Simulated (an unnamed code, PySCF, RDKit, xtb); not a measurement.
# Which structure has the formula C4H10Sn?, part 3 of 3

Given the formula C4H10Sn and nothing else, which arrangement of the atoms is the most stable in the gas at 298.15 K, and what are its properties?

xtb, the unnamed code and PySCF; isolated molecules. Earlier steps stand in the parts before.

## (14) Density, orbitals and dipole (PBE0/def2-SVPD)

Input file input.yaml:

```yaml
crystal:
  periodic: [false, false, false]
  atoms:
    - {symbol: C, position_ang: [-0.703452, 0.999658, -2.001662]}
    - {symbol: C, position_ang: [-0.056972, 0.999067, -0.623806]}
    - {symbol: C, position_ang: [-0.983565, 0.477438, 0.466316]}
    - {symbol: C, position_ang: [0.286329, -2.381540, -0.396217]}
    - {symbol: Sn, position_ang: [-1.673571, -1.628962, 0.286936]}
    - {symbol: H, position_ang: [-1.626124, 1.602459, -2.009247]}
    - {symbol: H, position_ang: [-0.032914, 1.406261, -2.774338]}
    - {symbol: H, position_ang: [-0.978882, -0.022451, -2.318381]}
    - {symbol: H, position_ang: [0.273147, 2.027842, -0.386405]}
    - {symbol: H, position_ang: [0.865568, 0.394695, -0.654589]}
    - {symbol: H, position_ang: [-1.874435, 1.121529, 0.566468]}
    - {symbol: H, position_ang: [-0.481707, 0.503335, 1.454187]}
    - {symbol: H, position_ang: [0.307386, -3.478911, -0.460068]}
    - {symbol: H, position_ang: [1.079342, -2.046357, 0.293706]}
    - {symbol: H, position_ang: [0.525017, -1.967964, -1.390757]}
basis:
  gaussian:
    orbitals: def2-SVPD
hamiltonian:
  xc: pbe0
output:
  forces: true
  orbitals: {seedname: orbitals}
```

Run with:

```bash
$ dft run input.yaml --threads 2 --pin off --max-ram 4350MiB --events-out events.jsonl --progress --plain --runs-dir runs
```

Log, cut to the lines that bear on the results:

```text
Warning: RAYON_NUM_THREADS=2 ignored (pool sized by the plan → 2); use --threads N
Functional definition: PBE0
  name "PBE0"
[...]
2024 factors; integrals over basis functions are off by at most 1.2e-3 eV
[...]
mean field -10133.99262259 eV, -372.4173598132 hartree, gradient 1.4e-5 eV, S^2 0.000000; 0 other end points of the search recorded, 0 dependent functions left out
[...]
Atom 10 at    -1.874435     1.121529     0.566468 Å, force     0.045458    -0.017745    -0.012635 eV/Å
Atom 11 at    -0.481707     0.503335     1.454187 Å, force    -0.000546     0.007817    -0.037384 eV/Å
Atom 12 at     0.307386    -3.478911    -0.460068 Å, force     0.016137     0.064778    -0.003762 eV/Å
Atom 13 at     1.079342    -2.046357     0.293706 Å, force    -0.011885    -0.009790    -0.029699 eV/Å
Atom 14 at     0.525017    -1.967964    -1.390757 Å, force     0.009861    -0.018948     0.030771 eV/Å
Dipole moment:     0.068508     0.081168    -0.006944 e Å
```

It took 8.7 s on 2 threads of Arm Neoverse V2, shared host; peak memory 0.66 GiB.

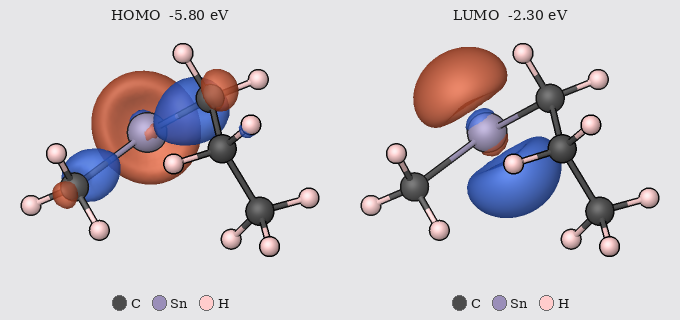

Frontier orbitals of this run, surfaces at ±0.2 Å^-3/2.

## (15) Frequencies after a tight-binding relaxation (GFN2-xTB)

Input file start.xyz:

```xyz
15
c773b
C     -0.703452     0.999658    -2.001662
C     -0.056972     0.999067    -0.623806
C     -0.983565     0.477438     0.466316
C      0.286329    -2.381540    -0.396217
Sn    -1.673571    -1.628962     0.286936
H     -1.626124     1.602459    -2.009247
H     -0.032914     1.406261    -2.774338
H     -0.978882    -0.022451    -2.318381
H      0.273147     2.027842    -0.386405
H      0.865568     0.394695    -0.654589
H     -1.874435     1.121529     0.566468
H     -0.481707     0.503335     1.454187
H      0.307386    -3.478911    -0.460068
H      1.079342    -2.046357     0.293706
H      0.525017    -1.967964    -1.390757
```

Run with:

```bash
$ xtb start.xyz --gfn 2 --ohess tight
```

Log, cut to the lines that bear on the results:

```text
[...]
         ::                     SUMMARY                     ::
         :::::::::::::::::::::::::::::::::::::::::::::::::::::
         :: total energy             -15.740620219864 Eh    ::
         :: gradient norm              0.000093749952 Eh/a0 ::
         :: HOMO-LUMO gap              2.481070433211 eV    ::
         ::.................................................::
         :: SCC energy               -15.939390127894 Eh    ::
         :: -> isotropic ES            0.008241496501 Eh    ::
         :: -> anisotropic ES          0.006377054027 Eh    ::
         :: -> anisotropic XC          0.006746877090 Eh    ::
         :: -> dispersion             -0.009671703395 Eh    ::
         :: repulsion energy           0.198769908030 Eh    ::
         :: add. restraining           0.000000000000 Eh    ::
         :: total charge              -0.000000000000 e     ::
         :::::::::::::::::::::::::::::::::::::::::::::::::::::
[...]
          | TOTAL ENERGY              -15.740620219867 Eh   |
          | TOTAL ENTHALPY            -15.605797736466 Eh   |
          | TOTAL FREE ENERGY         -15.649749303406 Eh   |
          | GRADIENT NORM               0.000093759512 Eh/α |
[...]
```

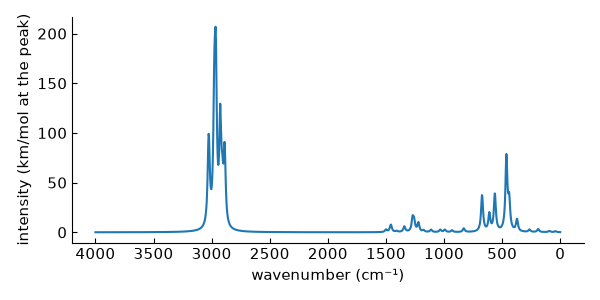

Harmonic infrared spectrum, unscaled, lines broadened by 10 cm⁻¹.

## (16) Electronic excitations (TD-B3LYP/def2-SVPD)

An in-house driver calls PySCF's response routines at TD-B3LYP/def2-SVPD; it has no typed input.

Log:

```text
coarse grid: 53472 points
cycle   1  E = -369.0735433405  dE = -1.963e+01  |g| = 3.177e+00  |ddm| = 1.555e+01
cycle   2  E = -289.5082615717  dE =  7.957e+01  |g| = 9.663e+00  |ddm| = 6.106e+01
cycle   3  E = -372.5228484795  dE = -8.301e+01  |g| = 7.885e-01  |ddm| = 6.011e+01
cycle   4  E = -372.3090184418  dE =  2.138e-01  |g| = 1.048e+00  |ddm| = 2.649e+00
cycle   5  E = -372.6694413873  dE = -3.604e-01  |g| = 2.308e-01  |ddm| = 1.556e+00
cycle   6  E = -372.6858239966  dE = -1.638e-02  |g| = 1.189e-01  |ddm| = 6.330e-01
cycle   7  E = -372.6892956235  dE = -3.472e-03  |g| = 6.192e-02  |ddm| = 2.515e-01
cycle   8  E = -372.6903171648  dE = -1.022e-03  |g| = 1.306e-02  |ddm| = 9.147e-02
cycle   9  E = -372.6903575845  dE = -4.042e-05  |g| = 5.845e-03  |ddm| = 2.544e-02
cycle  10  E = -372.6903666964  dE = -9.112e-06  |g| = 9.646e-04  |ddm| = 8.697e-03
final grid: 112600 points
cycle  11  E = -372.6903613658  dE = -1.872e-07  |g| = 1.076e-03  |ddm| = 1.448e-02
cycle  12  E = -372.6903610057  dE =  3.601e-07  |g| = 1.546e-03  |ddm| = 3.607e-03
cycle  13  E = -372.6903616774  dE = -6.718e-07  |g| = 1.552e-04  |ddm| = 2.039e-03
cycle  14  E = -372.6903616837  dE = -6.249e-09  |g| = 3.341e-05  |ddm| = 2.990e-04
cycle  15  E = -372.6903616840  dE = -3.149e-10  |g| = 6.775e-06  |ddm| = 6.045e-05
converged SCF energy = -372.6903616840

Static polarisability (au): isotropic 99.425, principal 84.049 102.043 112.182

Singlet excitations
state   eV       nm        f      main configurations
  1   2.2453    552.2   0.01673   H->L 0.99
  2   3.2924    376.6   0.00101   H-1->L 1.00
  3   5.1013    243.0   0.10930   H->L+1 0.90
  4   5.3571    231.4   0.09544   H->L+2 0.90
  5   5.6856    218.1   0.06436   H-2->L 0.75, H->L+3 0.24
  6   5.7249    216.6   0.20649   H->L+3 0.68, H-2->L 0.24
  7   5.9374    208.8   0.01150   H-3->L 0.95
  8   6.2017    199.9   0.00393   H->L+4 0.78, H->L+5 0.20

Triplet excitations (Tamm-Dancoff, eV): 1.4500 2.9890 4.3766
```

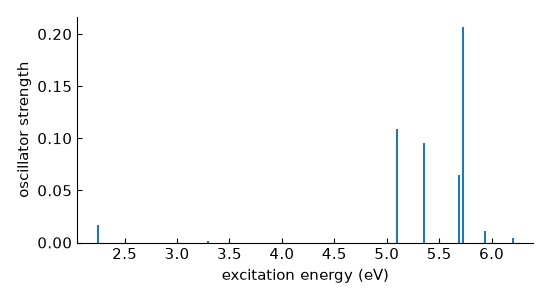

Vertical excitations as sticks.

The roots found:

```tsv
excited state	energy (eV)	strength
1	2.245	0.0167
2	3.292	0.0010
3	5.101	0.1093
4	5.357	0.0954
5	5.686	0.0644
6	5.725	0.2065
7	5.937	0.0115
8	6.202	0.0039
```

## (17) The cation at the same geometry (PBE0/def2-SVPD)

input.yaml: that of step 14 with these lines changed.

```diff
@@ -19,8 +19,5 @@
 basis:
-  gaussian:
-    orbitals: def2-SVPD
-hamiltonian:
-  xc: pbe0
-output:
-  forces: true
-  orbitals: {seedname: orbitals}
+  gaussian: {orbitals: def2-SVPD}
+total_charge: 1
+magnetization: {spin_polarized: true, initial_magnetization: 1}
+hamiltonian: {xc: {name: PBE0}}
```

Run with:

```bash
$ dft run input.yaml --threads 2 --pin off --max-ram 4350MiB --events-out events.jsonl --progress --plain --runs-dir runs
```

Log, cut to the lines that bear on the results:

```text
Warning: RAYON_NUM_THREADS=2 ignored (pool sized by the plan → 2); use --threads N
[... 2 set-up lines as earlier in the session ...]
[...]
1731 factors; their error is unknown
[...]
mean field -10126.33280721 eV, -372.1358667901 hartree, gradient 5.5e-5 eV, S^2 0.756801; 2 other end points of the search recorded, 0 dependent functions left out
reference -10126.33284348 eV, -372.1358681229 hartree; 28, 27 occupied and 164, 165 virtual orbitals, 1731 factors
Total energy: -10126.33284348 eV, -372.1358681229 hartree
```

Run time: 14 s. Hardware: 2 threads of Arm Neoverse V2, shared host; peak memory 0.7 GiB.

Difference from the parent: 7.66 eV.

## (18) The anion at the same geometry (PBE0/def2-SVPD)

Input file input.yaml:

```yaml
crystal:
  periodic: [false, false, false]
  atoms:
    - symbol: C
      position_ang: [-0.703452, 0.999658, -2.001662]
    - symbol: C
      position_ang: [-0.056972, 0.999067, -0.623806]
    - symbol: C
      position_ang: [-0.983565, 0.477438, 0.466316]
    - symbol: C
      position_ang: [0.286329, -2.381540, -0.396217]
    - symbol: Sn
      position_ang: [-1.673571, -1.628962, 0.286936]
    - symbol: H
      position_ang: [-1.626124, 1.602459, -2.009247]
    - symbol: H
      position_ang: [-0.032914, 1.406261, -2.774338]
    - symbol: H
      position_ang: [-0.978882, -0.022451, -2.318381]
    - symbol: H
      position_ang: [0.273147, 2.027842, -0.386405]
    - symbol: H
      position_ang: [0.865568, 0.394695, -0.654589]
    - symbol: H
      position_ang: [-1.874435, 1.121529, 0.566468]
    - symbol: H
      position_ang: [-0.481707, 0.503335, 1.454187]
    - symbol: H
      position_ang: [0.307386, -3.478911, -0.460068]
    - symbol: H
      position_ang: [1.079342, -2.046357, 0.293706]
    - symbol: H
      position_ang: [0.525017, -1.967964, -1.390757]
basis:
  gaussian: {orbitals: def2-SVPD}
total_charge: -1
magnetization: {spin_polarized: true, initial_magnetization: 1}
hamiltonian: {xc: pbe0}
scf: {lower_state_search: "off"}
```

Run with:

```bash
$ dft run input.yaml --threads 2 --pin off --max-ram 4350MiB --events-out events.jsonl --progress --plain --runs-dir runs
```

Log, cut to the lines that bear on the results:

```text
Warning: RAYON_NUM_THREADS=2 ignored (pool sized by the plan → 2); use --threads N
[... 2 set-up lines as earlier in the session ...]
[...]
1731 factors; their error is unknown
[...]
mean field -10134.64739637 eV, -372.4414223059 hartree, gradient 3.9e-6 eV, S^2 0.756003; 0 other end points of the search recorded, 0 dependent functions left out
reference -10134.64744015 eV, -372.4414239147 hartree; 29, 28 occupied and 163, 164 virtual orbitals, 1731 factors
Total energy: -10134.64744015 eV, -372.4414239147 hartree
Checks for a lower state left out: stability, starts, cluster_reference, orbital_swaps, neighbouring_geometries, increment
```

Wall time 7.2 s (2 threads of Arm Neoverse V2, shared host); peak memory 0.62 GiB.

Parent less the species with the added electron: 0.65 eV.

## (19) The triplet at the same geometry (PBE0/def2-SVPD)

Input file input.yaml:

```yaml
crystal:
  periodic: [false, false, false]
  atoms:
    - {symbol: C, position_ang: [-0.703452, 0.999658, -2.001662]}
    - {symbol: C, position_ang: [-0.056972, 0.999067, -0.623806]}
    - {symbol: C, position_ang: [-0.983565, 0.477438, 0.466316]}
    - {symbol: C, position_ang: [0.286329, -2.381540, -0.396217]}
    - {symbol: Sn, position_ang: [-1.673571, -1.628962, 0.286936]}
    - {symbol: H, position_ang: [-1.626124, 1.602459, -2.009247]}
    - {symbol: H, position_ang: [-0.032914, 1.406261, -2.774338]}
    - {symbol: H, position_ang: [-0.978882, -0.022451, -2.318381]}
    - {symbol: H, position_ang: [0.273147, 2.027842, -0.386405]}
    - {symbol: H, position_ang: [0.865568, 0.394695, -0.654589]}
    - {symbol: H, position_ang: [-1.874435, 1.121529, 0.566468]}
    - {symbol: H, position_ang: [-0.481707, 0.503335, 1.454187]}
    - {symbol: H, position_ang: [0.307386, -3.478911, -0.460068]}
    - {symbol: H, position_ang: [1.079342, -2.046357, 0.293706]}
    - {symbol: H, position_ang: [0.525017, -1.967964, -1.390757]}
basis:
  gaussian:
    orbitals: def2-SVPD
magnetization:
  spin_polarized: true
  initial_magnetization: 2
hamiltonian:
  xc: pbe0
```

Run with:

```bash
$ dft run input.yaml --threads 2 --pin off --max-ram 4350MiB --events-out events.jsonl --progress --plain --runs-dir runs
```

Log, cut to the lines that bear on the results:

```text
Warning: RAYON_NUM_THREADS=2 ignored (pool sized by the plan → 2); use --threads N
[... 2 set-up lines as earlier in the session ...]
[...]
1731 factors; their error is unknown
[...]
mean field -10132.54658528 eV, -372.3642189222 hartree, gradient 3.9e-5 eV, S^2 2.002950; 0 other end points of the search recorded, 0 dependent functions left out
reference -10132.54662474 eV, -372.3642203725 hartree; 29, 27 occupied and 163, 165 virtual orbitals, 1731 factors
Total energy: -10132.54662474 eV, -372.3642203725 hartree
```

It took 12 s on 2 threads of Arm Neoverse V2, shared host; peak memory 0.69 GiB.

It lies 1.45 eV above the singlet.

## (20) Results

The summary covers parts 1 to 3.

| quantity | value |
| --- | --- |
| lowest structure found | CC[CH2][Sn][CH3], singlet, C1 |
| next finalist | CC[CH2][Sn][CH3], singlet, 0.1 kcal/mol higher in G |
| share at equilibrium, among the finalists | 44.3 % |
| funnel | 179 starts, 154 minima at GFN2-xTB, 19 screening runs, 6 relaxed, 4 ranked |
| harmonic wavenumbers, lowest and highest (PBE0-D3(BJ)/def2-SVP) | 44 and 3174 cm⁻¹ |
| rotational constants, same geometry | 0.1407, 0.05114, 0.04505 cm⁻¹ |
| dipole moment (PBE0/def2-SVPD) | 0.51 D |
| HOMO energy (PBE0/def2-SVPD) | -5.80 eV |
| LUMO energy (PBE0/def2-SVPD) | -2.30 eV |
| HOMO–LUMO gap (PBE0/def2-SVPD) | 3.50 eV |
| lowest excitation (TD-B3LYP/def2-SVPD) | 2.25 eV (f = 0.017) |
| strongest of the states computed, same level | 5.72 eV (f = 0.206) |
| lowest triplet excitation, same level, Tamm-Dancoff | 1.45 eV |
| vertical ionisation energy | 7.66 eV |
| vertical electron affinity | 0.65 eV |
| vertical triplet less singlet | +1.45 eV |

`CC[CH2][Sn][CH3]` comes out lowest. The next finalist is drawn with the same bonds. At 0.1 kcal/mol the two aren't resolved. HF/STO-3G, r2SCAN-D4/def2-SVP, PBE0-D3(BJ)/def2-SVP, HF/def2-SVP and MP2/def2-SVP already put its bonding pattern lowest among the structures in one piece; GFN2-xTB favours the singlet CC(C)[CH2][SnH] (c722b, not a finalist). Spin-orbit coupling, which matters for elements this heavy, is left out. 2 minima inside the window were never screened. Lowest found is not proven lowest: the search is finite, and each finalist counts with one conformer. Patterns outside the rules of the enumeration were met only by chance.
